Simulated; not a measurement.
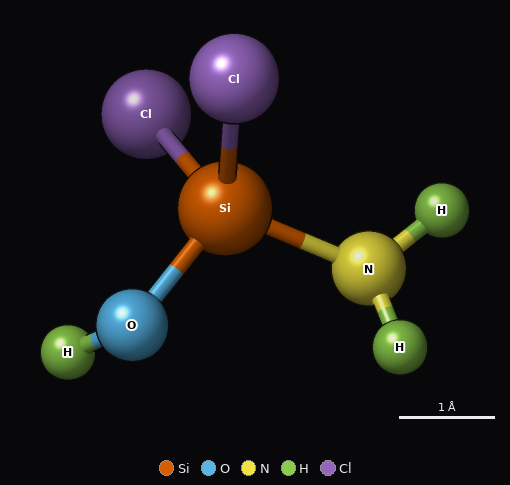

Fig. 1: The starting structure (ball-and-stick view, seen at a tilt).

**Molecular dynamics of SiNH3Cl2O (part 1 of 3)**

The run: molecular dynamics of SiNH3Cl2O. Method and program: UKS r2SCAN-D4/def2-SVP.

It belongs to a series of runs on one base structure; here: dynamics from the highest image of the converged band.

Input
```yaml
crystal:
  periodic: [false, false, false]
  atoms:
    - { symbol: Si, position_ang: [0.117289, 0.277409, 0.314228] }
    - { symbol: O, position_ang: [1.639483, -0.298224, 0.077003] }
    - { symbol: "N", position_ang: [-0.9255, -0.401814, -0.844955] }
    - { symbol: H, position_ang: [-0.536902, -0.628069, -1.75619] }
    - { symbol: Cl, position_ang: [0.218933, 2.337948, 0.230957] }
    - { symbol: Cl, position_ang: [-0.559865, -0.201586, 2.205061] }
    - { symbol: H, position_ang: [1.941027, -0.978826, 0.690275] }
    - { symbol: H, position_ang: [-1.894367, -0.106938, -0.916378] }
magnetization:
  spin_polarized: true
basis:
  gaussian: { orbitals: def2-SVP }
hamiltonian:
  xc: r2scan
  dispersion: d4
md:
  timestep: 0.5
  n_steps: 200
  ensemble: nve
  temperature: 100.0
  initial_velocities: maxwell_boltzmann
  seed: 3075
```

Run on 4 threads of Arm Neoverse N1, 16 GiB of memory available, shared host.

Run as:
```bash
dft run input.yaml --threads 4 --pin off --max-ram 5120MiB --backend cpu --events-out ev --progress --plain --runs-dir out
```

Log
```
Engine: dft, aarch64-unknown-linux-gnu
Functional definition: r2SCAN
  parameter k0 = 0.174
  parameter k1 = 0.065
  parameter a1 = 4.9479
  exchange = r2scan_x(k0 = k0, k1 = k1, a1 = a1)
  correlation = r2scan_c
1075 factors; their error is unknown
mean field evaluation 1: about -36487.3004 eV, gradient 5.1e1 eV
mean field evaluation 2: about -36465.6838 eV, gradient 8.6e1 eV
mean field evaluation 4: about -36496.8030 eV, gradient 4.0e0 eV
mean field evaluation 8: about -36496.8645 eV, gradient 1.9e-1 eV
mean field evaluation 16: about -36496.7938 eV, gradient 1.9e-4 eV
mean field -36496.79379010 eV, -1341.2324333707 hartree, gradient 4.8e-5 eV, S^2 0.000000; 0 other end points of the search recorded, 0 dependent functions left out
the calculation of the forces begins
reference -36496.79379850 eV, -1341.2324336794 hartree; 33, 33 occupied and 64, 64 virtual orbitals, 1075 factors
md step     0: t =     0.00 fs  T =   100.0 K  F+E_penalty+E_count = -36496.85065073 eV  E_kin = 0.077556 eV  conserved = -36496.77309473 eV  (31 SCF iters)
these checks for a lower state are left out or cut short: starts, cluster_reference, orbital_swaps, neighbouring_geometries, increment
1075 factors; their error is unknown
mean field -36496.79018280 eV, -1341.2323008050 hartree, gradient 1.4e-5 eV, S^2 0.000000; 0 other end points of the search recorded, 0 dependent functions left out
the calculation of the forces begins
reference -36496.79019118 eV, -1341.2323011130 hartree; 33, 33 occupied and 64, 64 virtual orbitals, 1075 factors
md step     1: t =     0.50 fs  T =    95.5 K  F+E_penalty+E_count = -36496.84704643 eV  E_kin = 0.074035 eV  conserved = -36496.77301157 eV  (34 SCF iters)
[... from here on the SCF iterations and repeated set-up lines of each step are left out, up to the last step ...]
md step     2: t =     1.00 fs  T =    84.0 K  F+E_penalty+E_count = -36496.83783599 eV  E_kin = 0.065119 eV  conserved = -36496.77271709 eV  (34 SCF iters)
md step     3: t =     1.50 fs  T =    71.3 K  F+E_penalty+E_count = -36496.82765909 eV  E_kin = 0.055292 eV  conserved = -36496.77236669 eV  (34 SCF iters)
md step     4: t =     2.00 fs  T =    64.1 K  F+E_penalty+E_count = -36496.82190792 eV  E_kin = 0.049724 eV  conserved = -36496.77218423 eV  (26 SCF iters)
md step     5: t =     2.50 fs  T =    65.9 K  F+E_penalty+E_count = -36496.82336635 eV  E_kin = 0.051073 eV  conserved = -36496.77229344 eV  (28 SCF iters)
md step     6: t =     3.00 fs  T =    74.5 K  F+E_penalty+E_count = -36496.83037791 eV  E_kin = 0.057765 eV  conserved = -36496.77261294 eV  (34 SCF iters)
md step     7: t =     3.50 fs  T =    84.0 K  F+E_penalty+E_count = -36496.83804157 eV  E_kin = 0.065112 eV  conserved = -36496.77292975 eV  (33 SCF iters)
md step     8: t =     4.00 fs  T =    88.1 K  F+E_penalty+E_count = -36496.84139432 eV  E_kin = 0.068327 eV  conserved = -36496.77306689 eV  (33 SCF iters)
md step     9: t =     4.50 fs  T =    84.0 K  F+E_penalty+E_count = -36496.83814695 eV  E_kin = 0.065165 eV  conserved = -36496.77298165 eV  (33 SCF iters)
md step    10: t =     5.00 fs  T =    73.1 K  F+E_penalty+E_count = -36496.82944522 eV  E_kin = 0.056698 eV  conserved = -36496.77274739 eV  (33 SCF iters)
md step    11: t =     5.50 fs  T =    59.8 K  F+E_penalty+E_count = -36496.81882253 eV  E_kin = 0.046340 eV  conserved = -36496.77248278 eV  (34 SCF iters)
md step    12: t =     6.00 fs  T =    49.1 K  F+E_penalty+E_count = -36496.81036993 eV  E_kin = 0.038076 eV  conserved = -36496.77229393 eV  (27 SCF iters)
md step    13: t =     6.50 fs  T =    44.9 K  F+E_penalty+E_count = -36496.80704008 eV  E_kin = 0.034793 eV  conserved = -36496.77224676 eV  (27 SCF iters)
md step    14: t =     7.00 fs  T =    48.0 K  F+E_penalty+E_count = -36496.80957169 eV  E_kin = 0.037214 eV  conserved = -36496.77235789 eV  (27 SCF iters)
md step    15: t =     7.50 fs  T =    56.3 K  F+E_penalty+E_count = -36496.81622186 eV  E_kin = 0.043631 eV  conserved = -36496.77259100 eV  (34 SCF iters)
md step    16: t =     8.00 fs  T =    65.1 K  F+E_penalty+E_count = -36496.82336911 eV  E_kin = 0.050511 eV  conserved = -36496.77285771 eV  (34 SCF iters)
md step    17: t =     8.50 fs  T =    69.5 K  F+E_penalty+E_count = -36496.82694202 eV  E_kin = 0.053908 eV  conserved = -36496.77303427 eV  (34 SCF iters)
md step    18: t =     9.00 fs  T =    66.2 K  F+E_penalty+E_count = -36496.82435474 eV  E_kin = 0.051344 eV  conserved = -36496.77301087 eV  (34 SCF iters)
md step    19: t =     9.50 fs  T =    55.9 K  F+E_penalty+E_count = -36496.81614768 eV  E_kin = 0.043380 eV  conserved = -36496.77276802 eV  (32 SCF iters)
md step    20: t =    10.00 fs  T =    43.5 K  F+E_penalty+E_count = -36496.80618046 eV  E_kin = 0.033752 eV  conserved = -36496.77242893 eV  (34 SCF iters)
md step    21: t =    10.50 fs  T =    35.4 K  F+E_penalty+E_count = -36496.79968513 eV  E_kin = 0.027477 eV  conserved = -36496.77220788 eV  (27 SCF iters)
md step    22: t =    11.00 fs  T =    35.8 K  F+E_penalty+E_count = -36496.80004002 eV  E_kin = 0.027787 eV  conserved = -36496.77225308 eV  (26 SCF iters)
md step    23: t =    11.50 fs  T =    43.9 K  F+E_penalty+E_count = -36496.80656780 eV  E_kin = 0.034043 eV  conserved = -36496.77252442 eV  (34 SCF iters)
md step    24: t =    12.00 fs  T =    54.5 K  F+E_penalty+E_count = -36496.81511491 eV  E_kin = 0.042279 eV  conserved = -36496.77283541 eV  (34 SCF iters)
md step    25: t =    12.50 fs  T =    61.7 K  F+E_penalty+E_count = -36496.82082565 eV  E_kin = 0.047819 eV  conserved = -36496.77300683 eV  (33 SCF iters)
md step    26: t =    13.00 fs  T =    61.8 K  F+E_penalty+E_count = -36496.82089451 eV  E_kin = 0.047920 eV  conserved = -36496.77297450 eV  (33 SCF iters)
md step    27: t =    13.50 fs  T =    55.3 K  F+E_penalty+E_count = -36496.81564737 eV  E_kin = 0.042860 eV  conserved = -36496.77278726 eV  (34 SCF iters)
md step    28: t =    14.00 fs  T =    45.6 K  F+E_penalty+E_count = -36496.80787663 eV  E_kin = 0.035330 eV  conserved = -36496.77254684 eV  (34 SCF iters)
md step    29: t =    14.50 fs  T =    37.3 K  F+E_penalty+E_count = -36496.80128358 eV  E_kin = 0.028930 eV  conserved = -36496.77235364 eV  (34 SCF iters)
md step    30: t =    15.00 fs  T =    34.3 K  F+E_penalty+E_count = -36496.79887969 eV  E_kin = 0.026601 eV  conserved = -36496.77227823 eV  (26 SCF iters)
md step    31: t =    15.50 fs  T =    38.0 K  F+E_penalty+E_count = -36496.80184098 eV  E_kin = 0.029491 eV  conserved = -36496.77234954 eV  (27 SCF iters)
md step    32: t =    16.00 fs  T =    47.1 K  F+E_penalty+E_count = -36496.80904453 eV  E_kin = 0.036497 eV  conserved = -36496.77254765 eV  (34 SCF iters)
md step    33: t =    16.50 fs  T =    57.5 K  F+E_penalty+E_count = -36496.81741035 eV  E_kin = 0.044610 eV  conserved = -36496.77280018 eV  (34 SCF iters)
md step    34: t =    17.00 fs  T =    64.6 K  F+E_penalty+E_count = -36496.82308117 eV  E_kin = 0.050089 eV  conserved = -36496.77299240 eV  (34 SCF iters)
md step    35: t =    17.50 fs  T =    64.7 K  F+E_penalty+E_count = -36496.82322072 eV  E_kin = 0.050210 eV  conserved = -36496.77301045 eV  (34 SCF iters)
md step    36: t =    18.00 fs  T =    57.9 K  F+E_penalty+E_count = -36496.81772471 eV  E_kin = 0.044909 eV  conserved = -36496.77281591 eV  (34 SCF iters)
md step    37: t =    18.50 fs  T =    48.0 K  F+E_penalty+E_count = -36496.80971311 eV  E_kin = 0.037207 eV  conserved = -36496.77250586 eV  (34 SCF iters)
md step    38: t =    19.00 fs  T =    40.9 K  F+E_penalty+E_count = -36496.80397760 eV  E_kin = 0.031699 eV  conserved = -36496.77227907 eV  (34 SCF iters)
md step    39: t =    19.50 fs  T =    40.9 K  F+E_penalty+E_count = -36496.80398262 eV  E_kin = 0.031692 eV  conserved = -36496.77229110 eV  (31 SCF iters)
md step    40: t =    20.00 fs  T =    47.8 K  F+E_penalty+E_count = -36496.80955761 eV  E_kin = 0.037034 eV  conserved = -36496.77252388 eV  (34 SCF iters)
md step    41: t =    20.50 fs  T =    57.2 K  F+E_penalty+E_count = -36496.81714836 eV  E_kin = 0.044338 eV  conserved = -36496.77281029 eV  (33 SCF iters)
md step    42: t =    21.00 fs  T =    63.6 K  F+E_penalty+E_count = -36496.82229100 eV  E_kin = 0.049312 eV  conserved = -36496.77297878 eV  (33 SCF iters)
md step    43: t =    21.50 fs  T =    63.5 K  F+E_penalty+E_count = -36496.82223515 eV  E_kin = 0.049272 eV  conserved = -36496.77296295 eV  (33 SCF iters)
md step    44: t =    22.00 fs  T =    57.1 K  F+E_penalty+E_count = -36496.81705636 eV  E_kin = 0.044254 eV  conserved = -36496.77280264 eV  (34 SCF iters)
md step    45: t =    22.50 fs  T =    47.1 K  F+E_penalty+E_count = -36496.80912910 eV  E_kin = 0.036541 eV  conserved = -36496.77258774 eV  (34 SCF iters)
md step    46: t =    23.00 fs  T =    37.8 K  F+E_penalty+E_count = -36496.80175711 eV  E_kin = 0.029350 eV  conserved = -36496.77240751 eV  (35 SCF iters)
md step    47: t =    23.50 fs  T =    32.8 K  F+E_penalty+E_count = -36496.79774946 eV  E_kin = 0.025423 eV  conserved = -36496.77232643 eV  (27 SCF iters)
md step    48: t =    24.00 fs  T =    33.5 K  F+E_penalty+E_count = -36496.79837031 eV  E_kin = 0.025996 eV  conserved = -36496.77237473 eV  (27 SCF iters)
md step    49: t =    24.50 fs  T =    39.1 K  F+E_penalty+E_count = -36496.80285414 eV  E_kin = 0.030313 eV  conserved = -36496.77254078 eV  (34 SCF iters)
md step    50: t =    25.00 fs  T =    46.2 K  F+E_penalty+E_count = -36496.80861723 eV  E_kin = 0.035853 eV  conserved = -36496.77276433 eV  (34 SCF iters)
md step    51: t =    25.50 fs  T =    50.7 K  F+E_penalty+E_count = -36496.81224593 eV  E_kin = 0.039303 eV  conserved = -36496.77294245 eV  (34 SCF iters)
md step    52: t =    26.00 fs  T =    49.2 K  F+E_penalty+E_count = -36496.81111628 eV  E_kin = 0.038150 eV  conserved = -36496.77296665 eV  (34 SCF iters)
md step    53: t =    26.50 fs  T =    41.6 K  F+E_penalty+E_count = -36496.80502608 eV  E_kin = 0.032232 eV  conserved = -36496.77279359 eV  (34 SCF iters)
md step    54: t =    27.00 fs  T =    31.3 K  F+E_penalty+E_count = -36496.79676336 eV  E_kin = 0.024256 eV  conserved = -36496.77250748 eV  (34 SCF iters)
md step    55: t =    27.50 fs  T =    23.8 K  F+E_penalty+E_count = -36496.79075204 eV  E_kin = 0.018458 eV  conserved = -36496.77229393 eV  (34 SCF iters)
md step    56: t =    28.00 fs  T =    23.1 K  F+E_penalty+E_count = -36496.79025388 eV  E_kin = 0.017951 eV  conserved = -36496.77230314 eV  (26 SCF iters)
md step    57: t =    28.50 fs  T =    29.2 K  F+E_penalty+E_count = -36496.79514708 eV  E_kin = 0.022627 eV  conserved = -36496.77251972 eV  (34 SCF iters)
md step    58: t =    29.00 fs  T =    37.9 K  F+E_penalty+E_count = -36496.80213898 eV  E_kin = 0.029356 eV  conserved = -36496.77278298 eV  (32 SCF iters)
md step    59: t =    29.50 fs  T =    44.1 K  F+E_penalty+E_count = -36496.80713539 eV  E_kin = 0.034205 eV  conserved = -36496.77292991 eV  (33 SCF iters)
md step    60: t =    30.00 fs  T =    44.9 K  F+E_penalty+E_count = -36496.80772367 eV  E_kin = 0.034820 eV  conserved = -36496.77290401 eV  (33 SCF iters)
md step    61: t =    30.50 fs  T =    40.5 K  F+E_penalty+E_count = -36496.80412996 eV  E_kin = 0.031378 eV  conserved = -36496.77275237 eV  (34 SCF iters)
md step    62: t =    31.00 fs  T =    33.6 K  F+E_penalty+E_count = -36496.79858953 eV  E_kin = 0.026027 eV  conserved = -36496.77256287 eV  (34 SCF iters)
md step    63: t =    31.50 fs  T =    27.8 K  F+E_penalty+E_count = -36496.79401099 eV  E_kin = 0.021597 eV  conserved = -36496.77241358 eV  (35 SCF iters)
md step    64: t =    32.00 fs  T =    26.3 K  F+E_penalty+E_count = -36496.79272433 eV  E_kin = 0.020370 eV  conserved = -36496.77235463 eV  (27 SCF iters)
md step    65: t =    32.50 fs  T =    30.0 K  F+E_penalty+E_count = -36496.79565006 eV  E_kin = 0.023243 eV  conserved = -36496.77240667 eV  (27 SCF iters)
md step    66: t =    33.00 fs  T =    37.9 K  F+E_penalty+E_count = -36496.80196066 eV  E_kin = 0.029402 eV  conserved = -36496.77255821 eV  (35 SCF iters)
md step    67: t =    33.50 fs  T =    47.1 K  F+E_penalty+E_count = -36496.80928873 eV  E_kin = 0.036530 eV  conserved = -36496.77275872 eV  (34 SCF iters)
md step    68: t =    34.00 fs  T =    53.7 K  F+E_penalty+E_count = -36496.81456409 eV  E_kin = 0.041644 eV  conserved = -36496.77291991 eV  (35 SCF iters)
md step    69: t =    34.50 fs  T =    54.8 K  F+E_penalty+E_count = -36496.81541061 eV  E_kin = 0.042466 eV  conserved = -36496.77294452 eV  (34 SCF iters)
md step    70: t =    35.00 fs  T =    50.1 K  F+E_penalty+E_count = -36496.81161117 eV  E_kin = 0.038822 eV  conserved = -36496.77278877 eV  (34 SCF iters)
md step    71: t =    35.50 fs  T =    42.8 K  F+E_penalty+E_count = -36496.80568255 eV  E_kin = 0.033158 eV  conserved = -36496.77252471 eV  (34 SCF iters)
md step    72: t =    36.00 fs  T =    37.9 K  F+E_penalty+E_count = -36496.80170403 eV  E_kin = 0.029380 eV  conserved = -36496.77232421 eV  (34 SCF iters)
md step    73: t =    36.50 fs  T =    39.2 K  F+E_penalty+E_count = -36496.80272286 eV  E_kin = 0.030388 eV  conserved = -36496.77233504 eV  (34 SCF iters)
md step    74: t =    37.00 fs  T =    46.5 K  F+E_penalty+E_count = -36496.80857637 eV  E_kin = 0.036027 eV  conserved = -36496.77254959 eV  (34 SCF iters)
md step    75: t =    37.50 fs  T =    55.7 K  F+E_penalty+E_count = -36496.81600234 eV  E_kin = 0.043191 eV  conserved = -36496.77281173 eV  (33 SCF iters)
md step    76: t =    38.00 fs  T =    61.9 K  F+E_penalty+E_count = -36496.82094032 eV  E_kin = 0.047986 eV  conserved = -36496.77295450 eV  (33 SCF iters)
md step    77: t =    38.50 fs  T =    62.1 K  F+E_penalty+E_count = -36496.82105823 eV  E_kin = 0.048140 eV  conserved = -36496.77291795 eV  (33 SCF iters)
md step    78: t =    39.00 fs  T =    56.7 K  F+E_penalty+E_count = -36496.81674928 eV  E_kin = 0.043995 eV  conserved = -36496.77275398 eV  (32 SCF iters)
md step    79: t =    39.50 fs  T =    48.8 K  F+E_penalty+E_count = -36496.81043215 eV  E_kin = 0.037873 eV  conserved = -36496.77255919 eV  (33 SCF iters)
md step    80: t =    40.00 fs  T =    42.1 K  F+E_penalty+E_count = -36496.80509230 eV  E_kin = 0.032677 eV  conserved = -36496.77241497 eV  (34 SCF iters)
md step    81: t =    40.50 fs  T =    39.5 K  F+E_penalty+E_count = -36496.80298430 eV  E_kin = 0.030619 eV  conserved = -36496.77236572 eV  (27 SCF iters)
md step    82: t =    41.00 fs  T =    41.9 K  F+E_penalty+E_count = -36496.80488361 eV  E_kin = 0.032461 eV  conserved = -36496.77242258 eV  (27 SCF iters)
md step    83: t =    41.50 fs  T =    48.1 K  F+E_penalty+E_count = -36496.80988730 eV  E_kin = 0.037318 eV  conserved = -36496.77256885 eV  (34 SCF iters)
md step    84: t =    42.00 fs  T =    55.4 K  F+E_penalty+E_count = -36496.81569739 eV  E_kin = 0.042939 eV  conserved = -36496.77275813 eV  (34 SCF iters)
md step    85: t =    42.50 fs  T =    59.9 K  F+E_penalty+E_count = -36496.81939680 eV  E_kin = 0.046484 eV  conserved = -36496.77291304 eV  (34 SCF iters)
md step    86: t =    43.00 fs  T =    59.0 K  F+E_penalty+E_count = -36496.81868915 eV  E_kin = 0.045745 eV  conserved = -36496.77294411 eV  (34 SCF iters)
md step    87: t =    43.50 fs  T =    52.2 K  F+E_penalty+E_count = -36496.81325782 eV  E_kin = 0.040456 eV  conserved = -36496.77280201 eV  (34 SCF iters)
md step    88: t =    44.00 fs  T =    42.4 K  F+E_penalty+E_count = -36496.80543499 eV  E_kin = 0.032895 eV  conserved = -36496.77253970 eV  (35 SCF iters)
md step    89: t =    44.50 fs  T =    34.8 K  F+E_penalty+E_count = -36496.79930364 eV  E_kin = 0.026988 eV  conserved = -36496.77231587 eV  (34 SCF iters)
md step    90: t =    45.00 fs  T =    33.5 K  F+E_penalty+E_count = -36496.79827791 eV  E_kin = 0.025986 eV  conserved = -36496.77229157 eV  (28 SCF iters)
md step    91: t =    45.50 fs  T =    39.0 K  F+E_penalty+E_count = -36496.80272299 eV  E_kin = 0.030232 eV  conserved = -36496.77249070 eV  (34 SCF iters)
md step    92: t =    46.00 fs  T =    47.5 K  F+E_penalty+E_count = -36496.80961353 eV  E_kin = 0.036840 eV  conserved = -36496.77277306 eV  (33 SCF iters)
md step    93: t =    46.50 fs  T =    53.7 K  F+E_penalty+E_count = -36496.81460532 eV  E_kin = 0.041651 eV  conserved = -36496.77295464 eV  (34 SCF iters)
md step    94: t =    47.00 fs  T =    54.0 K  F+E_penalty+E_count = -36496.81480175 eV  E_kin = 0.041857 eV  conserved = -36496.77294431 eV  (33 SCF iters)
md step    95: t =    47.50 fs  T =    48.3 K  F+E_penalty+E_count = -36496.81020379 eV  E_kin = 0.037426 eV  conserved = -36496.77277736 eV  (33 SCF iters)
md step    96: t =    48.00 fs  T =    39.6 K  F+E_penalty+E_count = -36496.80326500 eV  E_kin = 0.030708 eV  conserved = -36496.77255747 eV  (34 SCF iters)
md step    97: t =    48.50 fs  T =    32.2 K  F+E_penalty+E_count = -36496.79734335 eV  E_kin = 0.024959 eV  conserved = -36496.77238469 eV  (34 SCF iters)
md step    98: t =    49.00 fs  T =    29.4 K  F+E_penalty+E_count = -36496.79513195 eV  E_kin = 0.022814 eV  conserved = -36496.77231771 eV  (33 SCF iters)
md step    99: t =    49.50 fs  T =    32.6 K  F+E_penalty+E_count = -36496.79769188 eV  E_kin = 0.025321 eV  conserved = -36496.77237053 eV  (27 SCF iters)
md step   100: t =    50.00 fs  T =    40.8 K  F+E_penalty+E_count = -36496.80419468 eV  E_kin = 0.031672 eV  conserved = -36496.77252225 eV  (34 SCF iters)
md step   101: t =    50.50 fs  T =    51.0 K  F+E_penalty+E_count = -36496.81225557 eV  E_kin = 0.039532 eV  conserved = -36496.77272328 eV  (35 SCF iters)
md step   102: t =    51.00 fs  T =    59.1 K  F+E_penalty+E_count = -36496.81875372 eV  E_kin = 0.045856 eV  conserved = -36496.77289755 eV  (34 SCF iters)
md step   103: t =    51.50 fs  T =    62.0 K  F+E_penalty+E_count = -36496.82106349 eV  E_kin = 0.048108 eV  conserved = -36496.77295590 eV  (33 SCF iters)
md step   104: t =    52.00 fs  T =    58.8 K  F+E_penalty+E_count = -36496.81842998 eV  E_kin = 0.045591 eV  conserved = -36496.77283889 eV  (33 SCF iters)
md step   105: t =    52.50 fs  T =    51.9 K  F+E_penalty+E_count = -36496.81280703 eV  E_kin = 0.040228 eV  conserved = -36496.77257866 eV  (34 SCF iters)
md step   106: t =    53.00 fs  T =    46.3 K  F+E_penalty+E_count = -36496.80826463 eV  E_kin = 0.035943 eV  conserved = -36496.77232150 eV  (34 SCF iters)
md step   107: t =    53.50 fs  T =    47.0 K  F+E_penalty+E_count = -36496.80872920 eV  E_kin = 0.036482 eV  conserved = -36496.77224708 eV  (27 SCF iters)
```

The r2SCAN-D4/def2-SVP dynamics run behind this (8 atoms in its input) took 19 min of wall time on 4 threads of Arm Neoverse N1. The machine was shared, and the program was a development build.
